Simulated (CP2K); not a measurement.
# CH9NSi2 ((H3Si)2NMe) at PM3

Aim: the energy change on altering one bond length of CH9NSi2 ((H3Si)2NMe) at PM3, from 2 runs. 

The results are computed with CP2K 2026.2.

2 further runs of the same task are left out: 2 set aside as unsound or not needed.

### Step 1. The molecule

The species is CH9NSi2 (13 atoms), meant as a singlet with charge 0. Geometry: relaxed at GFN2-xTB.

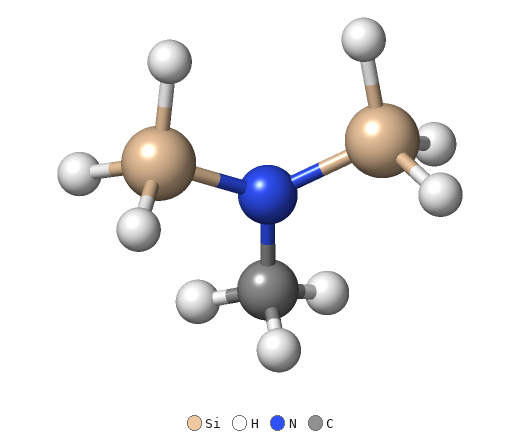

The structure, seen from a chosen angle (silicon light orange, hydrogen white, nitrogen blue, carbon grey).

### Step 2. A single-point energy at PM3

File calc.inp:

```
&GLOBAL
   PROJECT_NAME calc
   RUN_TYPE ENERGY
   PRINT_LEVEL MEDIUM
&END GLOBAL
&FORCE_EVAL
   METHOD QS
   &DFT
      CHARGE 0
      MULTIPLICITY 1
      &QS
         METHOD PM3
         EPS_DEFAULT 1.0E-10
         &SE
            &COULOMB
               CUTOFF [angstrom] 50
               RC_RANGE [angstrom] 0
            &END COULOMB
            &EXCHANGE
               CUTOFF [angstrom] 50
               RC_RANGE [angstrom] 0
            &END EXCHANGE
         &END SE
      &END QS
      # no periodic images
      &POISSON
         PERIODIC NONE
         POISSON_SOLVER ANALYTIC
      &END POISSON
      &SCF
         SCF_GUESS ATOMIC
         EPS_SCF 1.0E-06
         MAX_SCF 40
         &OT ON
            MINIMIZER DIIS
            PRECONDITIONER FULL_SINGLE_INVERSE
         &END OT
         &OUTER_SCF
            EPS_SCF 1.0E-06
            MAX_SCF 10
         &END OUTER_SCF
      &END SCF
      # extra output
      &PRINT
         &MOMENTS
            PERIODIC F
            REFERENCE COM
            MAX_MOMENT 1
         &END MOMENTS
         &MO_CUBES
            NLUMO 1
            NHOMO -1
            WRITE_CUBE F
         &END MO_CUBES
         &HIRSHFELD OFF
         &END HIRSHFELD
      &END PRINT
   &END DFT
   # atoms, cell and kinds
   &SUBSYS
      # box in angstrom
      &CELL
         ABC [angstrom] 11.4 12.5 12.1
         PERIODIC NONE
      &END CELL
      &COORD
         Si     0.309630     1.677320     0.149100
         H      1.151430     1.853720     1.341870
         H      1.023030     2.087080    -1.053370
         H     -0.940800     2.420900     0.335930
         N     -0.130840     0.012880    -0.072760
         C     -0.985900    -0.549320     0.953010
         Si     0.659850    -1.122350    -1.120390
         H      1.691800    -1.893870    -0.410930
         H      1.248920    -0.348370    -2.205890
         H     -0.378400    -2.042620    -1.594520
         H     -1.478980    -1.448730     0.585580
         H     -1.751940     0.170370     1.243040
         H     -0.417800    -0.817010     1.849330
      &END COORD
      &TOPOLOGY
         &CENTER_COORDINATES
         &END CENTER_COORDINATES
      &END TOPOLOGY
   &END SUBSYS
&END FORCE_EVAL
```

On the command line:

```
$ OMP_NUM_THREADS=1 cp2k.psmp -i calc.inp -o calc.out
```

Standard output:

```text
CP2K| version string:                                       CP2K version 2026.2
[...]
 GLOBAL| Method name                                                        CP2K
[...]
 GLOBAL| Run type                                                         ENERGY
[...]
                             - Atoms:                                         13
[...]
                             - Spherical basis functions:                     25
[...]
 Number of electrons:                                                         26
[...]
     1 OT DIIS     0.80E-01    0.0     0.27128414       -15.7116971079 -1.57E+01
[...]
    17 OT DIIS     0.80E-01    0.0     0.00000079       -20.7582343510 -1.37E-10
  *** SCF run converged in    17 steps ***
  Core-core repulsion energy [eV]:                           1516.80697096750828
  Core Hamiltonian energy [eV]:                              -814.86102531075744
  Two-electron integral energy [eV]:                        -2533.61245753281173
  Electronic energy [eV]:                                   -2081.66725407716331
  Total energy [eV]:                                         -564.86028310965526
  Atomic reference energy [eV]:                               564.12532127002305
  Heat of formation [kcal/mol]:                               -16.94862400029364
[...]
 SE_DIPOLE| Moment [Debye]         -0.00835340       0.09950125      -0.19969154
 SE_DIPOLE| Derivative [a.u.]       0.00000000       0.00000000       0.00000000
 *** WARNING in qs_scf_post_se.F:140 :: Printing of MO cube files not ***
 *** implemented for Semi-Empirical method.                           ***
 ENERGY| Total FORCE_EVAL ( QS ) energy [hartree]            -20.758234351008873
[...]
```

It took 0.7 s on 1 thread of Arm Neoverse V1, shared host.

### Step 3. The distorted shape, same level

File gas.inp:

```
&FORCE_EVAL
   METHOD QUICKSTEP
   &DFT
      CHARGE 0
      MULTIPLICITY 1
      &QS
         METHOD PM3
         EPS_DEFAULT 1.0E-10
         &SE
            &COULOMB
               CUTOFF [angstrom] 50
               RC_RANGE [angstrom] 0
            &END COULOMB
            &EXCHANGE
               CUTOFF [angstrom] 50
               RC_RANGE [angstrom] 0
            &END EXCHANGE
         &END SE
      &END QS
      &POISSON
         PERIODIC NONE
         POISSON_SOLVER ANALYTIC
      &END POISSON
      &SCF
         SCF_GUESS ATOMIC
         EPS_SCF 1.0E-06
         MAX_SCF 40
         &OT ON
            MINIMIZER DIIS
            PRECONDITIONER FULL_SINGLE_INVERSE
         &END OT
         &OUTER_SCF
            EPS_SCF 1.0E-06
            MAX_SCF 10
         &END OUTER_SCF
      &END SCF
      &PRINT
         &MOMENTS
            PERIODIC F
            REFERENCE COM
            MAX_MOMENT 1
         &END MOMENTS
         &MO_CUBES
            NLUMO 1
            NHOMO -1
            WRITE_CUBE F
         &END MO_CUBES
         &HIRSHFELD OFF
         &END HIRSHFELD
      &END PRINT
   &END DFT
   # structure
   &SUBSYS
      # vacuum box
      &CELL
         ABC [angstrom] 11.4 12.5 12.1
         PERIODIC NONE
      &END CELL
      &COORD
         Si     0.252808     1.704095     0.059449
         H      1.094608     1.880495     1.252219
         H      0.966208     2.113855    -1.143021
         H     -0.997622     2.447675     0.246279
         N     -0.187662     0.039655    -0.162411
         C     -1.042722    -0.522545     0.863359
         Si     0.603028    -1.095575    -1.210041
         H      1.634978    -1.867095    -0.500581
         H      1.192098    -0.321595    -2.295541
         H     -0.435222    -2.015845    -1.684171
         H     -1.535802    -1.421955     0.495929
         H     -1.808762     0.197145     1.153389
         H     -0.417800    -0.817010     1.849330
      &END COORD
      &TOPOLOGY
         &CENTER_COORDINATES
         &END CENTER_COORDINATES
      &END TOPOLOGY
   &END SUBSYS
&END FORCE_EVAL

&GLOBAL
   PROJECT_NAME gas
   RUN_TYPE ENERGY
   PRINT_LEVEL MEDIUM
&END GLOBAL
```

On the command line:

```
$ OMP_NUM_THREADS=1 cp2k.psmp -i gas.inp -o gas.out
```

Standard output:

```text
CP2K| version string:                                       CP2K version 2026.2
[...]
 GLOBAL| Method name                                                        CP2K
[...]
 GLOBAL| Run type                                                         ENERGY
[...]
                             - Atoms:                                         13
[...]
                             - Spherical basis functions:                     25
[...]
 Number of electrons:                                                         26
[...]
     1 OT DIIS     0.80E-01    0.0     0.27023854       -15.7394729175 -1.57E+01
[...]
    17 OT DIIS     0.80E-01    0.0     0.00000064       -20.7534123275 -9.15E-11
  *** SCF run converged in    17 steps ***
  Core-core repulsion energy [eV]:                           1511.95685835142672
  Core Hamiltonian energy [eV]:                              -814.07821967833775
  Two-electron integral energy [eV]:                        -2525.21541569973351
  Electronic energy [eV]:                                   -2076.68592752820450
  Total energy [eV]:                                         -564.72906917677778
  Atomic reference energy [eV]:                               564.12532127002305
  Heat of formation [kcal/mol]:                               -13.92275858522273
[...]
 SE_DIPOLE| Moment [Debye]         -0.00004865       0.08218283      -0.15543189
 SE_DIPOLE| Derivative [a.u.]       0.00000000       0.00000000       0.00000000
 *** WARNING in qs_scf_post_se.F:140 :: Printing of MO cube files not ***
 *** implemented for Semi-Empirical method.                           ***
 ENERGY| Total FORCE_EVAL ( QS ) energy [hartree]            -20.753412327492203
[...]
```

Wall time 0.7 s (1 thread of Arm Neoverse V1, shared host).

### Step 4. Outcome

At PM3:

| quantity | value |
| --- | --- |
| first shape: total energy | -20.75823 Eh |
| first shape: dipole moment | 0.22 D |
| first shape: heat of formation | -16.9 kcal/mol |
| distorted shape: total energy | -20.75341 Eh |
| distorted shape: dipole moment | 0.18 D |
| distorted shape: heat of formation | -13.9 kcal/mol |
| energy change with the C6–H13 bond stretched from 1.094 to 1.204 Å | 0.131 eV |

In words: With the C6–H13 bond stretched from 1.094 to 1.204 Å the energy rises by 0.13 eV (12.7 kJ/mol). The first shape isn't relaxed at this level, so the change isn't measured from a minimum.
